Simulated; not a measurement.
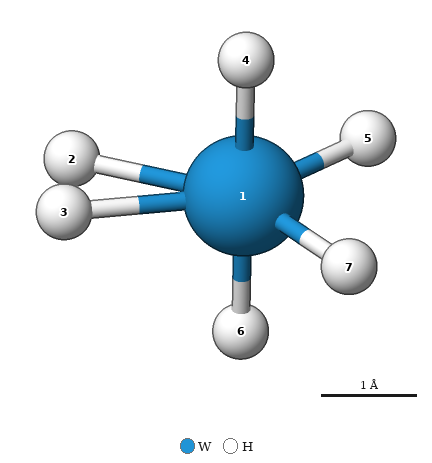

The starting structure (ball-and-stick view, seen at a tilt; atoms are numbered from 1 in the order of the input). Sticks mark near contacts.

## Geometry relaxation of WH₆

WH₆, computed with RKS revPBE/def2-TZVP.

The input holds or restrains some coordinates. It belongs to a series of runs on one base structure; here: pulled along the bonds that form and break, towards end A. Figures and captions count atoms from 1; the log counts them from 0 in places.

### What the program printed
```
The last accepted step is kept in [file] (removed where the run ends without a failure and the disk answers)
Engine: dft, aarch64-unknown-linux-gnu
Functional definition: revPBE
  parameter kappa = 1.245
  parameter beta = 0.06672455060314922
  exchange = pbe_x(kappa = kappa, mu = beta*pi^2/3)
  correlation = pbe_c(beta = beta)
588 factors; their error is unknown
mean field evaluation 1: about -1915.6148 eV, gradient 2.3e1 eV
mean field evaluation 2: about -1904.8439 eV, gradient 5.4e1 eV
mean field evaluation 4: about -1916.4858 eV, gradient 1.4e1 eV
mean field evaluation 8: about -1911.7107 eV, gradient 3.4e1 eV
mean field evaluation 16: about -1917.5301 eV, gradient 8.3e0 eV
mean field evaluation 32: about -1917.7606 eV, gradient 2.5e-6 eV
mean field evaluation 64: about -1915.5836 eV, gradient 4.1e-3 eV
mean field evaluation 96: about -1917.7299 eV, gradient 3.1e0 eV
mean field evaluation 128: about -1917.7693 eV, gradient 1.4e-1 eV
mean field evaluation 160: about -1917.1514 eV, gradient 3.6e0 eV
mean field -1917.76057150 eV, -70.4764010978 hartree, gradient 2.0e-6 eV, S^2 0.000000; 13 other end points of the search recorded, 0 dependent functions left out
the calculation of the forces begins
reference -1917.76062820 eV, -70.4764031814 hartree; 10, 10 occupied and 66, 66 virtual orbitals, 588 factors
WARN: the results are in doubt because the forces break the atoms' symmetry
relax step   1: F+E_penalty+E_count = -1917.76057150 eV  Δ(F+E_penalty+E_count) = +0.000e0 eV  max|allowed force component| = 2.180e0 eV/Å  E_restraint = 12.04025589 eV  max|allowed force component, restraints' pulls added| = 1.883e1 eV/Å  Δτ_max = 0.0000 Å  (582 SCF iters, accepted)
  distance H 1 - H 2 = 1.0099 Å
  distance W 0 - H 1 = 1.9200 Å
  distance W 0 - H 2 = 1.9200 Å
these checks for a lower state are left out or cut short: starts, cluster_reference, orbital_swaps, neighbouring_geometries, increment
588 factors; their error is unknown
mean field -1917.28254516 eV, -70.4588339537 hartree, gradient 2.2e-6 eV, S^2 0.000000; 0 other end points of the search recorded, 0 dependent functions left out
[... from here on the field's lines of each further geometry are left out, up to the last ...]
relax step   2: F+E_penalty+E_count = -1917.28254516 eV  Δ(F+E_penalty+E_count) = +4.780e-1 eV  max|allowed force component| = 2.262e0 eV/Å  E_restraint = 3.97696571 eV  max|allowed force component, restraints' pulls added| = 1.133e1 eV/Å  Δτ_max = 0.1949 Å  (65 SCF iters, accepted)
relax step   3: F+E_penalty+E_count = -1917.85590914 eV  Δ(F+E_penalty+E_count) = -5.734e-1 eV  max|allowed force component| = 1.580e0 eV/Å  E_restraint = 0.42721019 eV  max|allowed force component, restraints' pulls added| = 3.282e0 eV/Å  Δτ_max = 0.1944 Å  (43 SCF iters, accepted)
relax step   4: F+E_penalty+E_count = -1919.31248632 eV  Δ(F+E_penalty+E_count) = -1.457e0 eV  max|allowed force component| = 1.326e0 eV/Å  E_restraint = 0.06919612 eV  max|allowed force component, restraints' pulls added| = 2.013e0 eV/Å  Δτ_max = 0.1992 Å  (36 SCF iters, accepted)
relax step   5: F+E_penalty+E_count = -1920.23572102 eV  Δ(F+E_penalty+E_count) = -9.232e-1 eV  max|allowed force component| = 9.985e-1 eV/Å  E_restraint = 0.03807392 eV  max|allowed force component, restraints' pulls added| = 1.430e0 eV/Å  Δτ_max = 0.1950 Å  (36 SCF iters, accepted)
relax step   6: F+E_penalty+E_count = -1920.87524796 eV  Δ(F+E_penalty+E_count) = -6.395e-1 eV  max|allowed force component| = 6.167e-1 eV/Å  E_restraint = 0.01007130 eV  max|allowed force component, restraints' pulls added| = 7.301e-1 eV/Å  Δτ_max = 0.1950 Å  (34 SCF iters, accepted)
relax step   7: F+E_penalty+E_count = -1921.15375155 eV  Δ(F+E_penalty+E_count) = -2.785e-1 eV  max|allowed force component| = 1.827e-1 eV/Å  E_restraint = 0.02743338 eV  max|allowed force component, restraints' pulls added| = 6.927e-1 eV/Å  Δτ_max = 0.1929 Å  (31 SCF iters, accepted)
relax step   8: F+E_penalty+E_count = -1921.16469914 eV  Δ(F+E_penalty+E_count) = -1.095e-2 eV  max|allowed force component| = 1.867e-1 eV/Å  E_restraint = 0.00071153 eV  max|allowed force component, restraints' pulls added| = 7.664e-2 eV/Å  Δτ_max = 0.0708 Å  (30 SCF iters, accepted)
relax step   9: F+E_penalty+E_count = -1921.20390837 eV  Δ(F+E_penalty+E_count) = -3.921e-2 eV  max|allowed force component| = 2.521e-1 eV/Å  E_restraint = 0.00114693 eV  max|allowed force component, restraints' pulls added| = 3.945e-1 eV/Å  Δτ_max = 0.1014 Å  (35 SCF iters, accepted)
relax step  10: F+E_penalty+E_count = -1921.26664663 eV  Δ(F+E_penalty+E_count) = -6.274e-2 eV  max|allowed force component| = 2.184e-1 eV/Å  E_restraint = 0.00362986 eV  max|allowed force component, restraints' pulls added| = 5.159e-1 eV/Å  Δτ_max = 0.1135 Å  (34 SCF iters, accepted)
relax step  11: F+E_penalty+E_count = -1921.33655902 eV  Δ(F+E_penalty+E_count) = -6.991e-2 eV  max|allowed force component| = 5.228e-1 eV/Å  E_restraint = 0.07031410 eV  max|allowed force component, restraints' pulls added| = 2.020e0 eV/Å  Δτ_max = 0.1940 Å  (34 SCF iters, accepted)
relax step  12: F+E_penalty+E_count = -1921.25795238 eV  Δ(F+E_penalty+E_count) = +7.861e-2 eV  max|allowed force component| = 5.815e-1 eV/Å  E_restraint = 0.00570059 eV  max|allowed force component, restraints' pulls added| = 5.815e-1 eV/Å  Δτ_max = 0.1904 Å  (35 SCF iters, rejected (line search))
relax step  13: F+E_penalty+E_count = -1921.34137505 eV  Δ(F+E_penalty+E_count) = -4.816e-3 eV  max|allowed force component| = 3.084e-1 eV/Å  E_restraint = 0.00315221 eV  max|allowed force component, restraints' pulls added| = 1.718e-1 eV/Å  Δτ_max = 0.0635 Å  (29 SCF iters, accepted)
the calculation of the forces begins
reference -1921.34766340 eV, -70.6082242937 hartree; 10, 10 occupied and 66, 66 virtual orbitals, 588 factors
relax step  14: F+E_penalty+E_count = -1921.34760993 eV  Δ(F+E_penalty+E_count) = -6.235e-3 eV  max|allowed force component| = 1.460e-1 eV/Å  E_restraint = 0.00122878 eV  max|allowed force component, restraints' pulls added| = 1.489e-1 eV/Å  Δτ_max = 0.0997 Å  (30 SCF iters, accepted)
  distance H 1 - H 2 = 1.8652 Å
  distance W 0 - H 1 = 1.7148 Å
  distance W 0 - H 2 = 1.7148 Å
588 factors; their error is unknown
mean field evaluation 288: about -1921.3476 eV, gradient 1.8e-5 eV
```

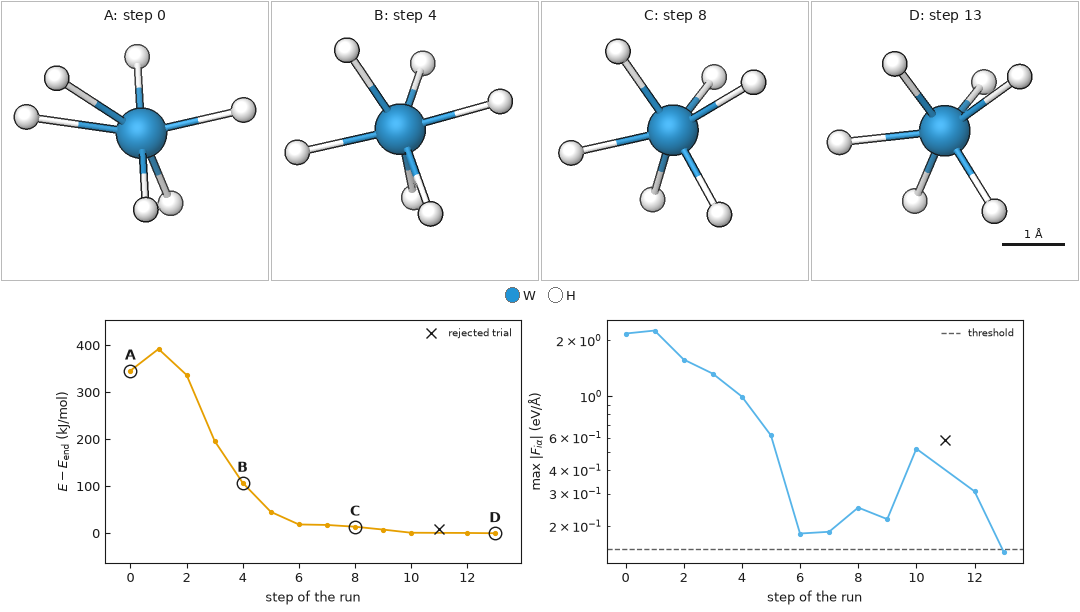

Frames of the restrained relaxation (ball-and-stick view, seen at a tilt) above the curves, on which the letters mark them (the first geometry is step 0 here and step 1 in the log).

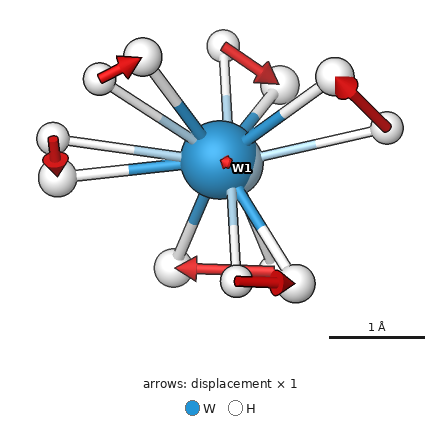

Start (faint) and end (solid) with the displacements as red arrows, at true length (ball-and-stick view, seen at a tilt). The two geometries are laid on each other by the best rigid fit. The largest moves after the best rigid fit, 1.07 Å, are those of H5 and H7. By element the largest moves are H 1.07 Å, W 0.13 Å. Distances before and after: W1–H2 1.920 → 1.715 Å, W1–H5 1.720 → 1.793 Å, W1–H4 1.720 → 1.707 Å. Among the angles that change: H5–W1–H7 90.0° → 153.1°, H4–W1–H6 180.0° → 122.3°, H2–W1–H5 119.8° → 70.9°. After 13 geometry steps the energy has fallen by 346.1 kJ/mol. Largest force component: 2.2 eV/Å at the start, 0.15 eV/Å at the end. The line search rejected the trial step at point 11 (counted from 0) and went back. (Atoms are counted from 1 in the order of the input.)

```
mean field -1921.34760993 eV, -70.6082223289 hartree, gradient 1.8e-5 eV, S^2 0.000000; 4 other end points of the search recorded, 0 dependent functions left out
the calculation of the forces begins
reference -1921.34766340 eV, -70.6082242937 hartree; 10, 10 occupied and 66, 66 virtual orbitals, 588 factors
Total energy: -1921.34766340 eV, -70.6082242937 hartree
Atom 0 at     0.088618     0.000000     0.088618 Å, force     0.125436     0.000000     0.125436 eV/Å
Atom 1 at     0.448653    -0.072092     1.763616 Å, force     0.005593     0.014929    -0.117306 eV/Å
Atom 2 at     1.763616     0.072092     0.448653 Å, force    -0.117306    -0.014929     0.005593 eV/Å
Atom 3 at    -0.516849     1.494668    -0.471014 Å, force    -0.075852    -0.074485    -0.115718 eV/Å
Atom 4 at    -1.436645     0.119634     1.023322 Å, force     0.145956    -0.032761     0.031890 eV/Å
Atom 5 at    -0.471014    -1.494668    -0.516849 Å, force    -0.115718     0.074485    -0.075852 eV/Å
Atom 6 at     1.023322    -0.119634    -1.436645 Å, force     0.031890     0.032761     0.145956 eV/Å
Dipole moment:    -0.002918    -0.000000    -0.002918 e Å
```

### Trajectory as extended XYZ (Å, eV, eV/Å), 14 frames, from step=1 to step=14
```
7
Properties=species:S:1:pos:R:3:forces:R:3 step=1 energy=-1917.76057
W     0.0000    0.0000    0.0000   -1.3284   0.0000  -1.3284
H     0.9528    0.0000    1.6669    2.1797  -1.2321  -1.7192
H     1.6669    0.0000    0.9528   -1.7192   1.2321   2.1797
H     0.0000    1.7200    0.0000   -0.0917   1.4149   0.2051
H    -1.7200    0.0000    0.0000   -0.0727   0.8084   0.8271
H     0.0000   -1.7200    0.0000    0.2051  -1.4149  -0.0917
H     0.0000    0.0000   -1.7200    0.8271  -0.8084  -0.0727
7
Properties=species:S:1:pos:R:3:forces:R:3 step=2 energy=-1917.28255
W     0.0549    0.0000    0.0549    0.3520   0.0000   0.3520
H     0.7803   -0.0265    1.7536    0.3913  -2.2620  -0.7562
H     1.7536    0.0265    0.7803   -0.7562   2.2620   0.3913
H    -0.0010    1.7465    0.0055   -0.4202   0.9206  -0.6432
H    -1.7127    0.0176    0.0190   -0.1171   1.0740   1.1934
H     0.0055   -1.7465   -0.0010   -0.6432  -0.9206  -0.4202
H     0.0190   -0.0176   -1.7127    1.1934  -1.0740  -0.1171
7
Properties=species:S:1:pos:R:3:forces:R:3 step=3 energy=-1917.85591
W     0.1281    0.0000    0.1281    0.3224   0.0000   0.3224
H     0.6337   -0.1225    1.8381    0.2141  -1.5798  -0.4167
H     1.8381    0.1225    0.6337   -0.4167   1.5798   0.2141
H    -0.0161    1.7605   -0.0265   -0.7501   0.0925  -1.1707
H    -1.7127    0.0495    0.0551    0.3907   0.7302   1.4103
H    -0.0265   -1.7605   -0.0161   -1.1707  -0.0925  -0.7501
H     0.0551   -0.0495   -1.7127    1.4103  -0.7302   0.3907
7
Properties=species:S:1:pos:R:3:forces:R:3 step=4 energy=-1919.31249
W     0.1839    0.0000    0.1839   -1.3260   0.0000  -1.3260
H     0.5745   -0.3095    1.8574    0.3984  -1.1357  -0.1181
H     1.8574    0.3095    0.5745   -0.1181   1.1357   0.3984
H    -0.1139    1.7407   -0.1804   -0.2656  -0.8469  -0.6388
H    -1.6542    0.1189    0.2324    0.6861   0.5193   1.2640
H    -0.1804   -1.7407   -0.1139   -0.6388   0.8469  -0.2656
H     0.2324   -0.1189   -1.6542    1.2640  -0.5193   0.6861
7
Properties=species:S:1:pos:R:3:forces:R:3 step=5 energy=-1920.23572
W     0.1468    0.0000    0.1468   -0.6090   0.0000  -0.6090
H     0.5566   -0.3861    1.7883    0.2857  -0.9437  -0.1121
H     1.7883    0.3861    0.5566   -0.1121   0.9437   0.2857
H    -0.1622    1.6815   -0.2352   -0.3018  -0.2111  -0.6938
H    -1.6038    0.1840    0.4091    0.4326   0.3704   0.9985
H    -0.2352   -1.6815   -0.1622   -0.6938   0.2111  -0.3018
H     0.4091   -0.1840   -1.6038    0.9985  -0.3704   0.4326
7
Properties=species:S:1:pos:R:3:forces:R:3 step=6 energy=-1920.87525
W     0.1191    0.0000    0.1191   -0.0965   0.0000  -0.0965
H     0.5625   -0.4606    1.7242    0.0699  -0.6167  -0.0800
H     1.7242    0.4606    0.5625   -0.0800   0.6167   0.0699
H    -0.2202    1.6598   -0.3276   -0.1616  -0.1917  -0.4589
H    -1.5479    0.2319    0.5897    0.1835   0.1661   0.5435
H    -0.3276   -1.6598   -0.2202   -0.4589   0.1917  -0.1616
H     0.5897   -0.2319   -1.5479    0.5435  -0.1661   0.1835
7
Properties=species:S:1:pos:R:3:forces:R:3 step=7 energy=-1921.15375
W     0.1058    0.0000    0.1058    0.1827   0.0000   0.1827
H     0.5716   -0.5501    1.6693   -0.1199  -0.1388   0.0933
H     1.6693    0.5501    0.5716    0.0933   0.1388  -0.1199
H    -0.2722    1.6070   -0.4569   -0.0578  -0.0606  -0.0903
H    -1.4904    0.2546    0.7724   -0.0133  -0.0105   0.0052
H    -0.4569   -1.6070   -0.2722   -0.0903   0.0606  -0.0578
H     0.7724   -0.2546   -1.4904    0.0052   0.0105  -0.0133
7
Properties=species:S:1:pos:R:3:forces:R:3 step=8 energy=-1921.16470
W     0.1117    0.0000    0.1117   -0.0130   0.0000  -0.0130
H     0.5711   -0.4887    1.6958   -0.1867  -0.0646   0.1552
H     1.6958    0.4887    0.5711    0.1552   0.0646  -0.1867
H    -0.3222    1.5701   -0.4907   -0.0268  -0.0542   0.0028
H    -1.4799    0.2275    0.8139   -0.0081  -0.0165   0.0766
H    -0.4907   -1.5701   -0.3222    0.0028   0.0542  -0.0268
H     0.8139   -0.2275   -1.4799    0.0766   0.0165  -0.0081
7
Properties=species:S:1:pos:R:3:forces:R:3 step=9 energy=-1921.20391
W     0.1117    0.0000    0.1117   -0.0115   0.0000  -0.0115
H     0.5495   -0.4027    1.7307   -0.2521   0.1239   0.0875
H     1.7307    0.4027    0.5495    0.0875  -0.1239  -0.2521
H    -0.3925    1.5109   -0.5337   -0.0382   0.0719   0.1019
H    -1.4622    0.1913    0.8963    0.0422  -0.0237   0.0701
H    -0.5337   -1.5109   -0.3925    0.1019  -0.0719  -0.0382
H     0.8963   -0.1913   -1.4622    0.0701   0.0237   0.0422
7
Properties=species:S:1:pos:R:3:forces:R:3 step=10 energy=-1921.26665
W     0.1062    0.0000    0.1062    0.0844   0.0000   0.0844
H     0.5107   -0.3004    1.7609   -0.2184   0.2130  -0.0896
H     1.7609    0.3004    0.5107   -0.0896  -0.2130  -0.2184
H    -0.4599    1.4739   -0.5492   -0.0267   0.1001   0.1497
H    -1.4394    0.1608    0.9703    0.0469  -0.0145   0.0536
H    -0.5492   -1.4739   -0.4599    0.1497  -0.1001  -0.0267
H     0.9703   -0.1608   -1.4394    0.0536   0.0145   0.0469
7
Properties=species:S:1:pos:R:3:forces:R:3 step=11 energy=-1921.33656
W     0.0818    0.0000    0.0818    0.5228   0.0000   0.5228
H     0.4212   -0.1286    1.7719    0.0071   0.1098  -0.3502
H     1.7719    0.1286    0.4212   -0.3502  -0.1098   0.0071
H    -0.5471    1.4573   -0.5198   -0.0585   0.1340   0.0130
H    -1.3984    0.1349    1.0901    0.0238  -0.0106  -0.1581
H    -0.5198   -1.4573   -0.5471    0.0130  -0.1340  -0.0585
H     1.0901   -0.1349   -1.3984   -0.1581   0.0106   0.0238
7
Properties=species:S:1:pos:R:3:forces:R:3 step=12 energy=-1921.25795 accepted=F
W     0.0858    0.0000    0.0858    0.3861   0.0000   0.3861
H     0.4433   -0.1322    1.7497   -0.1151  -0.0156   0.0478
H     1.7497    0.1322    0.4433    0.0478   0.0156  -0.1151
H    -0.6666    1.4389   -0.3726    0.0048   0.1858  -0.2185
H    -1.3510    0.3001    1.0111   -0.5815  -0.0253   0.4764
H    -0.3726   -1.4389   -0.6666   -0.2185  -0.1858   0.0048
H     1.0111   -0.3001   -1.3510    0.4764   0.0253  -0.5815
7
Properties=species:S:1:pos:R:3:forces:R:3 step=13 energy=-1921.34137
W     0.0829    0.0000    0.0829    0.3084   0.0000   0.3084
H     0.4474   -0.1704    1.7475   -0.0817   0.1179  -0.0893
H     1.7475    0.1704    0.4474   -0.0893  -0.1179  -0.0817
H    -0.5642    1.4647   -0.4856   -0.0475   0.0888  -0.0165
H    -1.3974    0.1947    1.0691   -0.0147  -0.0495  -0.0586
H    -0.4856   -1.4647   -0.5642   -0.0165  -0.0888  -0.0475
H     1.0691   -0.1947   -1.3974   -0.0586   0.0495  -0.0147
7
Properties=species:S:1:pos:R:3:forces:R:3 step=14 energy=-1921.34761
W     0.0886    0.0000    0.0886    0.1254   0.0000   0.1254
H     0.4487   -0.0721    1.7636    0.0056   0.0149  -0.1173
H     1.7636    0.0721    0.4487   -0.1173  -0.0149   0.0056
H    -0.5168    1.4947   -0.4710   -0.0759  -0.0745  -0.1157
H    -1.4366    0.1196    1.0233    0.1460  -0.0328   0.0319
H    -0.4710   -1.4947   -0.5168   -0.1157   0.0745  -0.0759
H     1.0233   -0.1196   -1.4366    0.0319   0.0328   0.1460
```

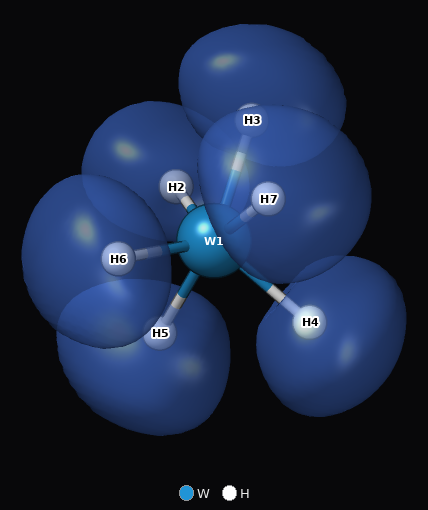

Isosurface of the ELF at 0.75 (blue), seen at an oblique angle. Only the valence region is drawn (cores and ρ < 0.01 e/Å³ removed). Values along some short contacts: W–H (1.71 Å): the ELF climbs to about 1 towards the hydrogen, as it does in any bond to H.

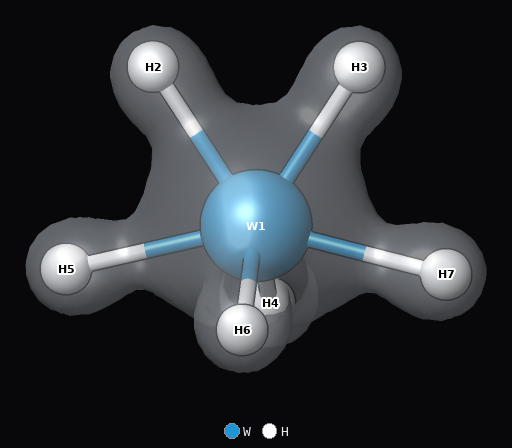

Isosurface of the electron density at 0.6 e/Å³ (grey), seen at a tilt. At this value the surface is in one piece. On the grid the lowest density along these lines, outside the cores, is 0.95 e/Å³ (W–H, 1.71 Å).

This output came from the following input.

### The input
```yaml
crystal:
  periodic: [false, false, false]
  atoms:
    - { symbol: W, position_ang: [0.0, 0.0, 0.0] }
    - { symbol: H, position_ang: [0.9528, 0.0, 1.6669] }
    - { symbol: H, position_ang: [1.6669, 0.0, 0.9528] }
    - { symbol: H, position_ang: [0.0, 1.72, 0.0] }
    - { symbol: H, position_ang: [-1.72, 0.0, 0.0] }
    - { symbol: H, position_ang: [0.0, -1.72, 0.0] }
    - { symbol: H, position_ang: [0.0, 0.0, -1.72] }
basis:
  gaussian: { orbitals: def2-TZVP }
hamiltonian:
  xc: revpbe
relax:
  f_tol: 0.15
  max_steps: 25
  restrain:
    - { distance: [1, 2], at: 1.86, k: 30.0 }
    - { distance: [0, 1], at: 1.72, k: 30.0 }
    - { distance: [0, 2], at: 1.72, k: 30.0 }
output:
  orbitals: {}
```

Launch command:
```bash
dft run input.yaml --threads 2 --pin off --max-ram 3072MiB --backend cpu --events-out ev --progress --plain --runs-dir out
```

### Summary

| quantity | value |
| --- | --- |
| outcome | converged under the restraints of the input |
| total energy | −1921.3477 eV |
| mean-field energy | −1921.3477 eV |
| largest force (length of the vector) at the end, held atoms and coordinates included | 0.177 eV/Å |
| hardware | 2 threads of Arm Neoverse V1, 24 GiB of memory available, shared host |
| wall time | 26 s (CPU time 50 s) |
| peak memory | 0.13 GiB |
